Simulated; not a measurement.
# Mo2As: a trial structure relaxed, part 2 of 3

Aim: relax Mo2As from this start, Cu2Sb type (P4/nmm, No. 129), and see where it ends.

DFT PBE, scalar-relativistic, plane waves, PAW. The steps go on from the part before.

### Step 3. Coarse relaxation

The input, input.yaml:

```yaml
crystal:
  lattice:
    - [3.9351146829, 0.0, 0.0]
    - [0.0, 3.9351146829, 0.0]
    - [0.0, 0.0, 6.0042042919]
  atoms:
    - { symbol: Mo, position: [0.0, 0.0, 0.0] }
    - { symbol: Mo, position: [0.5, 0.5, 0.0] }
    - { symbol: Mo, position: [0.0, 0.5, 0.27] }
    - { symbol: Mo, position: [0.5, 0.0, 0.73] }
    - { symbol: As, position: [0.0, 0.5, 0.7] }
    - { symbol: As, position: [0.5, 0.0, 0.3] }
basis:
  ecutwfc: 420
kpoints:
  mp_grid: { grid: [4, 4, 4] }
hamiltonian:
  xc: pbe
scf:
  occupations: { method: gaussian, width: 0.1 }
  lower_state_search: "off"
output:
  forces: true
  stress: true
  eigenvalues: true
relax:
  adjacent_minimum: "off"
  f_tol: 0.04
  max_steps: 70
  cell: { stress_tol: 0.4 }
```

Command:

```console
$ dft run input.yaml --threads 1 --pin off --max-ram 2560MiB --backend cpu --events-out ev --progress --plain --runs-dir out
```

The log of the run:

```text
Warning: RAYON_NUM_THREADS=1 ignored (pool sized by the plan → 1); use --threads N
Engine: dft, aarch64-unknown-linux-gnu
Pseudopotentials: kind: paw
Pseudopotential: Mo, paw, valence charge 14, recommended cutoff 420 eV (normal), Mo.paw
Pseudopotential: As, paw, valence charge 15, recommended cutoff 420 eV (normal), As.paw
Functional definition: PBE
  parameter kappa = 0.804
  parameter beta = 0.06672455060314922
  exchange = pbe_x(kappa = kappa, mu = beta*pi^2/3)
  correlation = pbe_c(beta = beta)
Crystal: 6 atoms, lattice volume = 92.976 Å³
Basis set: ecut = 420 eV, 1813 PW (Γ), exchange–correlation on 54×54×90 points (8 copies of the dense FFT grid, shifted against one another)
Bands: 52, of which v1, the nominal top of the filled ones, is band 43 counted from 1 (42 counted from 0)
Symmetry: 16 space group operations
Space group: P4/nmm (ITA 129), of the structure as read, at distance tolerance 4.5e-5 Å
k-points: 18 of 64
Non-local potential: Mo, projectors of the file, l = 0: 3, l = 1: 2, l = 2: 2, l = 3: 1
Non-local potential: As, projectors of the file, l = 0: 2, l = 1: 2, l = 2: 3, l = 3: 1
PAW form: soft (Blöchl's): semilocal exchange-correlation on the pseudo side does not see the compensation charge
PAW one-centre angular grid: Mo, 590 points (default); XC on 64 Gauss nodes
PAW one-centre angular grid: As, 590 points (default); XC on 64 Gauss nodes
Initial density: superposition of atomic densities (neutral atoms: chi_scale 0, normalization atom), corrected by the library's trained network
Initial wavefunctions: pseudopotential atomic-orbital guess
Functional: x = pbe(κ = 0.804, μ = 0.2195149727645171), c = pbe(β = 0.06672455060314922)
SCF iter   1: F=—  HF=-29534.806362 eV  |F-HF|=—  |Δ(HF+E_count)|=         —  Δρ=9.55e-3  dr2=3.46e-2  ethr=1.77e-3  ⟨swp⟩=5.6  Hψ=3232  notcnv=0  defer=3
preconditioner: auto → Kerker (q_TF=auto, 2.693 Å⁻¹)  [metal: Δε(μ)=0.086 eV  Ē_g=6.194 eV  σ=0.100 eV  W_gap=0.43  n_scr=36 (ndim 8)  ℏωp=22.5 eV  f_vac=0.000  D(μ)=4.96/eV (n_scr^D=44)]
SCF iter   2: F=—  HF=-29534.803017 eV  |F-HF|=—  |Δ(HF+E_count)|=   3.35e-3  Δρ=5.42e-3  dr2=1.19e-2  ethr=4.02e-5  ⟨swp⟩=1.9  Hψ=1132  notcnv=0  defer=3
SCF iter   3: F=—  HF=-29534.801409 eV  |F-HF|=—  |Δ(HF+E_count)|=   1.61e-3  Δρ=5.63e-4  dr2=2.80e-4  ethr=1.38e-5  ⟨swp⟩=2.3  Hψ=1323  notcnv=0  defer=3
SCF iter   4: F=—  HF=-29534.801386 eV  |F-HF|=—  |Δ(HF+E_count)|=   2.31e-5  Δρ=1.40e-4  dr2=2.92e-5  ethr=3.26e-7  ⟨swp⟩=2.4  Hψ=1521  notcnv=0  defer=3
SCF iter   5: F=—  HF=-29534.801385 eV  |F-HF|=—  |Δ(HF+E_count)|=   8.94e-7  Δρ=5.88e-5  dr2=5.83e-6  ethr=3.39e-8  ⟨swp⟩=2.0  Hψ=1591  notcnv=0  defer=3
SCF iter   6: F=—  HF=-29534.801382 eV  |F-HF|=—  |Δ(HF+E_count)|=   3.25e-6  Δρ=2.78e-5  dr2=1.47e-6  ethr=6.78e-9  ⟨swp⟩=2.0  Hψ=1589  notcnv=0  defer=3
SCF iter   7: F=—  HF=-29534.801382 eV  |F-HF|=—  |Δ(HF+E_count)|=   3.45e-8  Δρ=9.84e-6  dr2=1.38e-7  ethr=1.71e-9  ⟨swp⟩=2.2  Hψ=1241  notcnv=0  defer=3
SCF iter   8: F=-29534.801382 eV  HF=-29534.801382 eV  |F-HF|=8.00e-11  |Δ(HF+E_count)|=   2.84e-8  Δρ=1.95e-6  dr2=3.38e-9  ethr=1.16e-10  ⟨swp⟩=8.1  Hψ=3312  notcnv=0
SCF 1 converged in 8 iterations: F = -29534.801382 eV  dr2 = 3.38e-9
relax step   1: F+E_penalty+E_count = -29534.80138169 eV  Δ(F+E_penalty+E_count) = +0.000e0 eV  max|allowed force component| = 2.765e0 eV/Å  Δτ_max = 0.0000 Å  P = +24.209 GPa  Ω = 92.976 Å³  (8 SCF iters, dr2 threshold 1.00e-7 eV, accepted)
Crystal: 6 atoms, lattice volume = 104.307 Å³
Basis set: ecut = 420 eV, 2021 PW (Γ), exchange–correlation on 54×54×90 points (8 copies of the dense FFT grid, shifted against one another)
Initial density: handed on by an earlier stage of this run
Initial wavefunctions: those handed on with the density
SCF iter   1: F=—  HF=-29535.774298 eV  |F-HF|=—  |Δ(HF+E_count)|=         —  Δρ=3.23e-2  dr2=3.47e0  ethr=3.10e-3  ⟨swp⟩=7.9  Hψ=3726  notcnv=0
preconditioner: auto → Kerker (q_TF=auto, 2.642 Å⁻¹)  [metal: Δε(μ)=0.084 eV  Ē_g=5.524 eV  σ=0.100 eV  W_gap=0.44  n_scr=36 (ndim 8)  ℏωp=21.2 eV  f_vac=0.001  D(μ)=5.69/eV (n_scr^D=50)]
SCF iter   2: F=—  HF=-29535.635732 eV  |F-HF|=—  |Δ(HF+E_count)|=   1.39e-1  Δρ=1.66e-2  dr2=9.84e-1  ethr=3.10e-3  ⟨swp⟩=1.0  Hψ=1080  notcnv=0
SCF iter   3: F=—  HF=-29535.581633 eV  |F-HF|=—  |Δ(HF+E_count)|=   5.41e-2  Δρ=2.50e-3  dr2=1.17e-2  ethr=1.14e-3  ⟨swp⟩=2.0  Hψ=1016  notcnv=0  defer=14
SCF iter   4: F=—  HF=-29535.580630 eV  |F-HF|=—  |Δ(HF+E_count)|=   1.00e-3  Δρ=1.03e-3  dr2=3.70e-3  ethr=1.36e-5  ⟨swp⟩=2.0  Hψ=1608  notcnv=0  defer=20
SCF iter   5: F=—  HF=-29535.579308 eV  |F-HF|=—  |Δ(HF+E_count)|=   1.32e-3  Δρ=5.64e-4  dr2=9.48e-4  ethr=4.30e-6  ⟨swp⟩=2.0  Hψ=1417  notcnv=0  defer=20
SCF iter   6: F=—  HF=-29535.579309 eV  |F-HF|=—  |Δ(HF+E_count)|=   1.18e-6  Δρ=4.57e-4  dr2=5.15e-4  ethr=1.10e-6  ⟨swp⟩=2.0  Hψ=1157  notcnv=0  defer=20
SCF iter   7: F=—  HF=-29535.579281 eV  |F-HF|=—  |Δ(HF+E_count)|=   2.80e-5  Δρ=1.40e-4  dr2=4.62e-5  ethr=5.99e-7  ⟨swp⟩=1.0  Hψ=935  notcnv=0  defer=44
SCF iter   8: F=-29535.579281 eV  HF=-29535.579281 eV  |F-HF|=1.63e-7  |Δ(HF+E_count)|=   1.41e-7  Δρ=2.04e-5  dr2=5.89e-7  ethr=6.98e-10  ⟨swp⟩=9.0  Hψ=4759  notcnv=0
SCF 2 converged in 8 iterations: F = -29535.579281 eV  dr2 = 5.89e-7
relax step   2: F+E_penalty+E_count = -29535.57928080 eV  Δ(F+E_penalty+E_count) = -7.779e-1 eV  max|allowed force component| = 4.282e-1 eV/Å  Δτ_max = 0.1117 Å  P = -6.658 GPa  Ω = 104.307 Å³  energy of the carried Pulay correction = -3.044e-3 eV  (8 SCF iters, dr2 threshold 6.00e-7 eV, accepted)
Crystal: 6 atoms, lattice volume = 101.061 Å³
Basis set: ecut = 420 eV, 1997 PW (Γ), exchange–correlation on 54×54×90 points (8 copies of the dense FFT grid, shifted against one another)
iter 1 solved again at ethr=3.49e-5 eV; its pass at ethr=3.10e-3 eV (dr2=3.00e-2 eV) is discarded
SCF iter   1: F=—  HF=-29535.703513 eV  |F-HF|=—  |Δ(HF+E_count)|=         —  Δρ=3.55e-3  dr2=3.01e-2  ethr=3.49e-5  ⟨swp⟩=1.1  Hψ=4724  notcnv=0
preconditioner: auto → Kerker (q_TF=auto, 2.656 Å⁻¹)  [metal: Δε(μ)=0.066 eV  Ē_g=5.657 eV  σ=0.100 eV  W_gap=0.34  n_scr=36 (ndim 8)  ℏωp=21.5 eV  f_vac=0.000  D(μ)=5.98/eV (n_scr^D=50)]
SCF iter   2: F=—  HF=-29535.702167 eV  |F-HF|=—  |Δ(HF+E_count)|=   1.35e-3  Δρ=1.96e-3  dr2=9.29e-3  ethr=3.49e-5  ⟨swp⟩=1.0  Hψ=936  notcnv=0
SCF iter   3: F=—  HF=-29535.701421 eV  |F-HF|=—  |Δ(HF+E_count)|=   7.46e-4  Δρ=2.66e-4  dr2=1.45e-4  ethr=1.08e-5  ⟨swp⟩=1.7  Hψ=982  notcnv=0
SCF iter   4: F=—  HF=-29535.701409 eV  |F-HF|=—  |Δ(HF+E_count)|=   1.19e-5  Δρ=8.68e-5  dr2=1.52e-5  ethr=1.68e-7  ⟨swp⟩=2.0  Hψ=1645  notcnv=0
SCF iter   5: F=—  HF=-29535.701397 eV  |F-HF|=—  |Δ(HF+E_count)|=   1.20e-5  Δρ=5.25e-5  dr2=4.06e-6  ethr=1.77e-8  ⟨swp⟩=2.0  Hψ=1605  notcnv=0
SCF iter   6: F=-29535.701396 eV  HF=-29535.701396 eV  |F-HF|=1.66e-7  |Δ(HF+E_count)|=   4.82e-7  Δρ=1.47e-5  dr2=4.45e-7  ethr=6.98e-10  ⟨swp⟩=3.4  Hψ=3808  notcnv=0
SCF 3 converged in 6 iterations: F = -29535.701396 eV  dr2 = 4.45e-7
relax step   3: F+E_penalty+E_count = -29535.70139626 eV  Δ(F+E_penalty+E_count) = -1.221e-1 eV  max|allowed force component| = 2.247e-1 eV/Å  Δτ_max = 0.0109 Å  P = -1.892 GPa  Ω = 101.061 Å³  energy of the carried Pulay correction = -2.208e-3 eV  (6 SCF iters, dr2 threshold 6.00e-7 eV, accepted)
[... from here on, the SCF cycles and remarks between the steps are left out ...]
relax step   4: F+E_penalty+E_count = -29535.77552468 eV  Δ(F+E_penalty+E_count) = -7.413e-2 eV  max|allowed force component| = 7.253e-1 eV/Å  Δτ_max = 0.0404 Å  P = +1.135 GPa  Ω = 98.454 Å³  energy of the carried Pulay correction = -1.516e-3 eV  (6 SCF iters, dr2 threshold 6.00e-7 eV, accepted)
relax step   5: F+E_penalty+E_count = -29536.11219011 eV  Δ(F+E_penalty+E_count) = -3.367e-1 eV  max|allowed force component| = 1.145e0 eV/Å  Δτ_max = 0.1700 Å  P = +8.805 GPa  Ω = 92.067 Å³  energy of the carried Pulay correction = +2.604e-4 eV  (7 SCF iters, dr2 threshold 6.00e-7 eV, accepted)
relax step   6: F+E_penalty+E_count = -29535.16099285 eV  Δ(F+E_penalty+E_count) = +9.512e-1 eV  max|allowed force component| = 1.590e0 eV/Å  Δτ_max = 0.1922 Å  P = +19.068 GPa  Ω = 87.849 Å³  energy of the carried Pulay correction = +1.503e-3 eV  (8 SCF iters, dr2 threshold 6.00e-7 eV, rejected (line search))
relax step   7: F+E_penalty+E_count = -29536.27260151 eV  Δ(F+E_penalty+E_count) = -1.604e-1 eV  max|allowed force component| = 4.821e-1 eV/Å  Δτ_max = 0.0779 Å  P = -1.262 GPa  Ω = 95.293 Å³  energy of the carried Pulay correction = -6.523e-4 eV  (9 SCF iters, accepted)
relax step   8: F+E_penalty+E_count = -29536.31086910 eV  Δ(F+E_penalty+E_count) = -3.827e-2 eV  max|allowed force component| = 9.668e-2 eV/Å  Δτ_max = 0.0421 Å  P = +0.177 GPa  Ω = 94.787 Å³  energy of the carried Pulay correction = -5.112e-4 eV  (7 SCF iters, dr2 threshold 6.00e-7 eV, accepted)
relax step   9: F+E_penalty+E_count = -29536.31474740 eV  Δ(F+E_penalty+E_count) = -3.878e-3 eV  max|allowed force component| = 2.555e-2 eV/Å  Δτ_max = 0.0031 Å  P = +0.128 GPa  Ω = 94.748 Å³  energy of the carried Pulay correction = -5.003e-4 eV  (6 SCF iters, dr2 threshold 6.00e-7 eV, accepted)
relax step  10: F+E_penalty+E_count = -29536.31897199 eV  Δ(F+E_penalty+E_count) = -4.225e-3 eV  max|allowed force component| = 2.249e-2 eV/Å  Δτ_max = 0.0000 Å  P = +0.219 GPa  Ω = 94.748 Å³  stress off target by 5.54e-1 GPa  SCF on the basis re-selected at this cell (its energy is not comparable with the rows above)  (6 SCF iters)
relax step  11: F+E_penalty+E_count = -29536.31923558 eV  Δ(F+E_penalty+E_count) = -2.636e-4 eV  max|allowed force component| = 3.588e-3 eV/Å  Δτ_max = 0.0015 Å  P = +0.062 GPa  Ω = 94.821 Å³  energy of the carried Pulay correction = -1.699e-5 eV  (6 SCF iters, dr2 threshold 6.00e-7 eV, accepted)
iter 1 solved again at ethr=5.15e-8 eV; its pass at ethr=3.10e-3 eV (dr2=4.43e-5 eV) is discarded
SCF iter   1: F=—  HF=-29536.319240 eV  |F-HF|=—  |Δ(HF+E_count)|=         —  Δρ=2.18e-6  dr2=1.80e-9  ethr=5.15e-8  ⟨swp⟩=3.3  Hψ=5445  notcnv=0
eigensolver tolerance schedule: the retry pair's looser diagonalisation over-reported the residual by 24681.12 of it (diagonalisation noise at 0.70 of the residual, at the tolerance the schedule requests for it); recorded, not acted on — ethr = c·dr2/N_el stays at c = 1.0e-1
preconditioner: auto → Kerker (q_TF=auto, 2.684 Å⁻¹)  [metal: Δε(μ)=0.016 eV  Ē_g=5.960 eV  σ=0.100 eV  W_gap=0.09  n_scr=36 (ndim 8)  ℏωp=22.2 eV  f_vac=0.000  D(μ)=5.56/eV (n_scr^D=46)]
SCF iter   2: F=—  HF=-29536.319251 eV  |F-HF|=—  |Δ(HF+E_count)|=   1.17e-5  Δρ=1.11e-6  dr2=1.03e-9  ethr=2.09e-12  ⟨swp⟩=3.1  Hψ=2353  notcnv=0
iter 3 did not close the SCF: its close was put off for the readings that it lacked (scf_convergence_deferred on its scf_iter line)
SCF iter   3: F=-29536.319251 eV  HF=-29536.319251 eV  |F-HF|=1.42e-10  |Δ(HF+E_count)|=  8.00e-11  Δρ=4.23e-7  dr2=2.73e-10  ethr=1.19e-12  ⟨swp⟩=1.1  Hψ=945  notcnv=0
iter 4 did not close the SCF: its close was put off for the readings that it lacked (scf_convergence_deferred on its scf_iter line)
SCF iter   4: F=-29536.319251 eV  HF=-29536.319251 eV  |F-HF|=7.28e-12  |Δ(HF+E_count)|=  3.64e-11  Δρ=1.04e-7  dr2=1.33e-11  ethr=1.00e-12  ⟨swp⟩=1.2  Hψ=946  notcnv=0
iter 5 did not close the SCF: its close was put off for the readings that it lacked (scf_convergence_deferred on its scf_iter line)
SCF iter   5: F=-29536.319251 eV  HF=-29536.319251 eV  |F-HF|=0.00e0  |Δ(HF+E_count)|=  3.64e-12  Δρ=2.55e-8  dr2=5.94e-13  ethr=1.00e-12  ⟨swp⟩=1.0  Hψ=936  notcnv=0
iter 6 did not close the SCF: its close was put off for the readings that it lacked (scf_convergence_deferred on its scf_iter line)
SCF iter   6: F=-29536.319251 eV  HF=-29536.319251 eV  |F-HF|=0.00e0  |Δ(HF+E_count)|=  3.64e-12  Δρ=9.55e-9  dr2=1.03e-13  ethr=1.00e-12  ⟨swp⟩=1.0  Hψ=936  notcnv=0
SCF iter   7: F=-29536.319251 eV  HF=-29536.319251 eV  |F-HF|=3.64e-12  |Δ(HF+E_count)|=  7.28e-12  Δρ=3.98e-9  dr2=1.31e-14  ethr=1.00e-12  ⟨swp⟩=1.3  Hψ=1950  notcnv=0
SCF 12 converged in 7 iterations: F = -29536.319251 eV  dr2 = 1.31e-14
relax step  12: F+E_penalty+E_count = -29536.31925144 eV  Δ(F+E_penalty+E_count) = -1.586e-5 eV  max|allowed force component| = 3.566e-3 eV/Å  Δτ_max = 0.0000 Å  P = +0.062 GPa  Ω = 94.821 Å³  stress off target by 8.81e-2 GPa  SCF on the basis re-selected at this cell (its energy is not comparable with the rows above)  (7 SCF iters)
basis re-selected at this cell: Δ(F+E_penalty+E_count) = -1.586e-5 eV, ΔP = -0.000 GPa vs the last step (what re-selecting the basis moved, of the pressure what is left beyond the Pulay correction that the steps carried, after the strain that the cell walked since its last selection, with what the two solves' SCF thresholds leave and, on support functions, any second-order correction that the steps lacked; it is no measure of the basis error at this ecutwfc). This SCF's stress stands 8.81e-2 GPa from its target on what of the cell is left free (relax.cell.stress_tol is 4.00e-1 GPa) and its largest allowed force component is 3.57e-3 eV/Å (relax.f_tol is 4.00e-2 eV/Å): within both
SCF converged after 7 iterations
Free energy (F): -29536.319251 eV
Harris-Foulkes:  -29536.319251 eV  (|F-HF|=3.64e-12)
Internal energy: -29536.291474 eV  (E = F + TS)
E sigma→0 (E₀):  -29536.305363 eV
Entropy (-TS):   -0.027778 eV (-4.630 meV/atom)
Fermi energy:    19.402658 eV
--- Per-component energies (eV) ---
  E_band       = -539.809353
  E_kinetic    = 1981.557772
  E_local      = -6039.201753  (includes V_loc(G=0)·N_el)
  E_nonlocal   = -761.756996
  E_hartree    = 2739.349097
  E_xc         = -894.707561
  E_vxc        = -1078.175771  (∫ρ·V_xc dr)
  E_paw        = -16481.679285  (= ΣΔE_a)
  E_vpaw       = -120.930994  (= ΣTr[D̂ρ^β])
  E_aug_tail   = 0.000198  (compensation charges beyond the density's cutoff)
  E_ewald      = -10079.852946
  E_smearing   = -0.027778  (= −TS)
  E_closure    = 0.000000  (closes the sum)
  Σ components = -29536.319251   (vs F -29536.319251, Δ=0.00e0)
--- Forces (eV/Å), atoms counted from 1 ---
  atom   1  Mo     0.00000000     0.00000000    -0.00000000
  atom   2  Mo     0.00000000     0.00000000     0.00000000
  atom   3  Mo     0.00000000     0.00000000    -0.00356577
  atom   4  Mo     0.00000000     0.00000000     0.00356577
  atom   5  As     0.00000000     0.00000000    -0.00103053
  atom   6  As     0.00000000     0.00000000     0.00103053
  max |Σ_I F_I| component: 4.19e-17 eV/Å
--- Stress (GPa, compression-positive) ---
        0.048805       0.000000       0.000000
        0.000000       0.048805       0.000000
        0.000000       0.000000       0.088107
  P = ⅓ Tr σ = 0.0619 GPa (0.619 kbar)
--- Band table (eV; the first three rows and the last of 18) ---
  k-point 0: bands = ["-41.8249", "-41.6764", "-41.6677", "-41.4885", "-16.9962", "-16.9858", "-16.9858", "-16.9842", "-16.9784", "-16.9777", "-16.9761", "-16.9688", "-16.9688", "-16.9679", "-16.3278", "-16.3278", "-16.1666", "-15.8210", "-15.8210", "-15.8209", "-15.8209", "-15.7637", "-15.6637", "-15.5278", "-15.2239", "-15.2239", "5.9163", "6.9606", "12.8729", "13.8208", "14.6492", "14.6492", "15.2460", "15.5459", "15.8022", "15.9613", "17.0336", "17.0336", "17.3652", "17.8937", "17.8937", "18.3933", "18.8561", "19.0081", "20.9187", "20.9187", "20.9266", "20.9597", "20.9597", "21.0412", "21.0412", "21.1218"]
  k-point 1: bands = ["-41.8242", "-41.6833", "-41.6615", "-41.4885", "-16.9964", "-16.9847", "-16.9847", "-16.9830", "-16.9784", "-16.9777", "-16.9763", "-16.9708", "-16.9708", "-16.9677", "-16.3246", "-16.3246", "-16.1744", "-15.8480", "-15.8480", "-15.7957", "-15.7957", "-15.7392", "-15.6637", "-15.5458", "-15.2244", "-15.2244", "6.0628", "6.8205", "12.7334", "13.4141", "14.7420", "14.7420", "15.2546", "15.7376", "16.1746", "16.4467", "16.9765", "17.0583", "17.0583", "17.6184", "17.6184", "18.2456", "18.9459", "19.0092", "19.8771", "19.8771", "21.2470", "21.4645", "21.5501", "21.5501", "22.0832", "22.0832"]
  k-point 2: bands = ["-41.8235", "-41.6875", "-41.6580", "-41.4885", "-16.9967", "-16.9832", "-16.9832", "-16.9818", "-16.9783", "-16.9777", "-16.9766", "-16.9732", "-16.9732", "-16.9674", "-16.3214", "-16.3214", "-16.1818", "-15.8600", "-15.8600", "-15.7857", "-15.7857", "-15.7098", "-15.6637", "-15.5692", "-15.2249", "-15.2249", "6.3426", "6.5453", "12.8421", "12.8584", "14.8502", "14.8502", "15.2635", "16.2360", "16.3100", "16.6496", "16.7665", "16.9612", "16.9612", "17.5246", "17.5246", "18.1413", "18.8904", "19.1190", "19.4038", "19.4038", "21.5459", "21.9927", "22.0554", "22.0554", "22.6324", "22.6324"]
  k-point 17: bands = ["-41.6779", "-41.6779", "-41.6441", "-41.6441", "-17.0063", "-17.0063", "-16.9847", "-16.9847", "-16.9770", "-16.9770", "-16.9663", "-16.9663", "-16.9635", "-16.9635", "-16.5215", "-16.5215", "-16.0744", "-16.0744", "-15.8474", "-15.8474", "-15.6846", "-15.6846", "-15.6354", "-15.6354", "-15.1148", "-15.1148", "7.2309", "7.2309", "13.6326", "13.6326", "14.7251", "14.7251", "14.7746", "14.7746", "16.4577", "16.4577", "16.4808", "16.4808", "16.8672", "16.8672", "19.6037", "19.6037", "19.6582", "19.6582", "19.6899", "19.6899", "20.6779", "20.6779", "21.2408", "21.2408", "21.5461", "21.5461"]
--- Relaxed structure (10 steps of the walk, 9 accepted, 2 SCFs on fresh bases) ---
  F+E_penalty+E_count = -29536.31925144 eV   max|allowed force component| = 3.566e-3 eV/Å   (the final SCF, on the basis selected at the relaxed cell)
  cell:  # Å, volume = 94.8214 Å³
    - [3.747407915589867, -7.423570365285792e-34, 0.0]
    - [-7.423570365285792e-34, 3.747407915589867, 0.0]
    - [0.0, 0.0, 6.752186704679307]
  atoms:
    - { symbol: Mo, position: [4.3780287472982017e-35, 1.147081767851057e-36, -2.4076510830877895e-20] }
    - { symbol: Mo, position: [0.5, 0.5, -2.40765108308779e-20] }
    - { symbol: Mo, position: [-3.001530625876933e-35, 0.5, 0.33216999272635794] }
    - { symbol: Mo, position: [0.5, 5.735408839255265e-36, 0.667830007273642] }
    - { symbol: As, position: [-3.307419097303881e-35, 0.5, 0.7084269648016623] }
    - { symbol: As, position: [0.5, -1.9118029464184395e-36, 0.29157303519833744] }
```

Wall time 92 s (1 thread of Arm Neoverse V1, shared host); peak memory 0.4 GiB.

The steps of the relaxation:

| step | E - E(step 1) (eV/cell) | largest force component (eV/Å) | pressure (GPa) | volume (Å³) |
| --- | --- | --- | --- | --- |
| 1 | 0.0000 | 2.7655 | 24.21 | 92.98 |
| 2 | -0.7779 | 0.4282 | -6.66 | 104.31 |
| 3 | -0.9000 | 0.2247 | -1.89 | 101.06 |
| 4 | -0.9741 | 0.7253 | 1.13 | 98.45 |
| 5 | -1.3108 | 1.1446 | 8.81 | 92.07 |
| 6 | -0.3596 | 1.5902 | 19.07 | 87.85 |
| 7 | -1.4712 | 0.4821 | -1.26 | 95.29 |
| 8 | -1.5095 | 0.0967 | 0.18 | 94.79 |
| 9 | -1.5134 | 0.0256 | 0.13 | 94.75 |
| 10 | -1.5176 | 0.0225 | 0.22 | 94.75 |
| 11 | -1.5179 | 0.0036 | 0.06 | 94.82 |
| 12 | -1.5179 | 0.0036 | 0.06 | 94.82 |

Step 1 is the start. Steps 10, 12 each repeat the geometry before them on a plane-wave basis chosen anew, so the energy can jump there without any move. Step 6 was tried and not accepted.

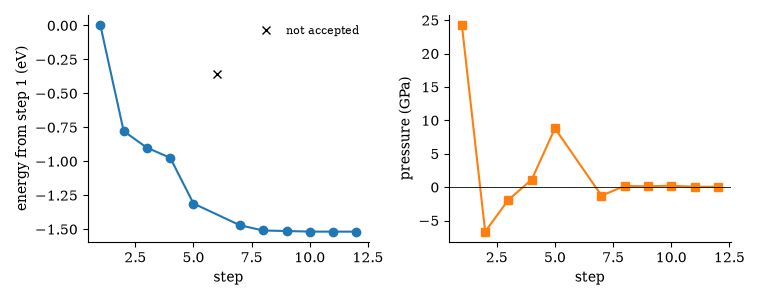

Energy and pressure along the relaxation.

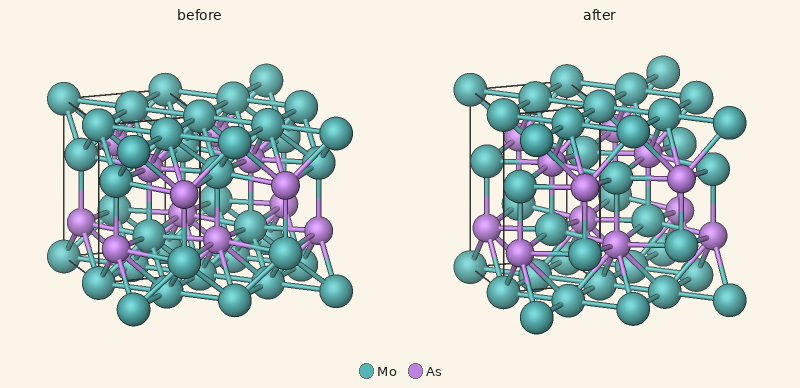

Before and after, at one scale.

|  | before | after | change |
| --- | --- | --- | --- |
| a (Å) | 3.935 | 3.747 | -4.8 % |
| b (Å) | 3.935 | 3.747 | -4.8 % |
| c (Å) | 6.004 | 6.752 | +12.5 % |
| volume (Å³/atom) | 15.50 | 15.80 | +2.0 % |
| shortest distance (Å) | 2.549 | 2.541 | -0.3 % |
| space group (0.01 Å) | P4/nmm | P4/nmm | same |

The run keeps the 16 symmetry operations of the start, so it could not have lowered the symmetry.

(Continued in part 3 of 3.)
